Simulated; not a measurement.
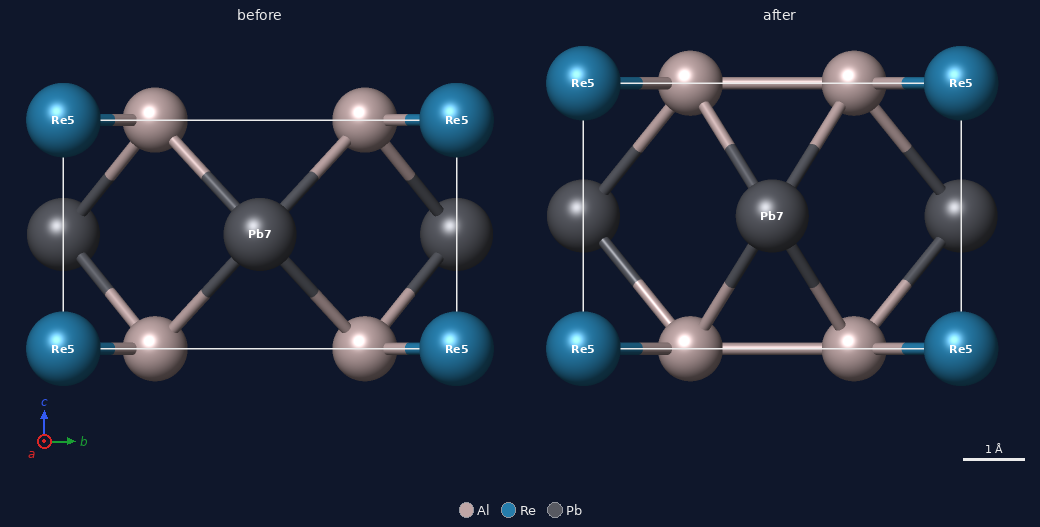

The structure of a crystal of Al4RePb2 (built on the K2PdBr4 type) (coarse preliminary run) before (left) and after (right) a relaxation, at one scale.

Style: ball-and-stick. Shown: the cell of the calculation, along the a axis.

Case: K2PdBr4 type (P4/mmm, No. 123).

Theory: DFT PBE, scalar-relativistic, plane waves, PAW.

Input
```yaml
crystal:
  lattice:
    - [6.4528850795, 0.0, 0.0]
    - [0.0, 6.4528850795, 0.0]
    - [0.0, 0.0, 3.7529331634]
  atoms:
    - { symbol: Al, position: [0.23323, 0.23323, 0.0] }
    - { symbol: Al, position: [0.76677, 0.23323, 0.0] }
    - { symbol: Al, position: [0.76677, 0.76677, 0.0] }
    - { symbol: Al, position: [0.23323, 0.76677, 0.0] }
    - { symbol: Re, position: [0.0, 0.0, 0.0] }
    - { symbol: Pb, position: [0.5, 0.0, 0.5] }
    - { symbol: Pb, position: [0.0, 0.5, 0.5] }
basis:
  ecutwfc: 420
kpoints:
  mp_grid: { grid: [4, 4, 4] }
hamiltonian:
  xc: pbe
scf:
  occupations: { method: gaussian, width: 0.1 }
  lower_state_search: "off"
output:
  forces: true
  stress: true
  eigenvalues: true
relax:
  adjacent_minimum: "off"
  f_tol: 0.04
  max_steps: 70
  cell: { stress_tol: 0.4 }
```

Launched with:
```bash
dft run input.yaml --threads 1 --pin off --max-ram 2560MiB --backend cpu --events-out ev --progress --plain --runs-dir out
```

### Describe what moved and what it gained.

After 7 accepted moves (9 points after the start) the energy has fallen by 630 meV per atom. The largest force component goes from 4 to 0.0046 eV/Å. Pressure: 19.07 GPa at the start and 0.00 GPa at the end. At 2 points the geometry stayed and the basis and grid were re-selected for the new cell (energy shift of 2.0 meV per atom at most each time). The largest moves relative to the cell, 0.44 Å, are those of Al1, Al2, Al3 and Al4. Al1 goes along [1 1 0]. Pb and Re stay in place. The volume changes by +7.1 %, with a = b 6.453 → 6.198 Å (−3.9 %), c 3.753 → 4.358 Å (+16.1 %). Near-neighbour distances that change, for instance: Al1–Al2 3.443 → 2.687 Å, Al1–Re5 2.128 → 2.483 Å, Al1–Pb6 2.958 → 3.104 Å. Among the angles between lasting bonds that change: Pb6–Al3–Pb7 100.9° → 89.8°, Pb6–Al3–Pb6 78.7° → 89.2°, Re5–Al3–Pb6 93.0° → 84.6°. The space group stays P4/mmm (No. 123). Cost: 65 s on 1 thread of Arm Neoverse V2 (shared host), peak memory 0.45 GiB.

Limits of the set-up: the k-point mesh may be coarse for a cell with partly filled bands.
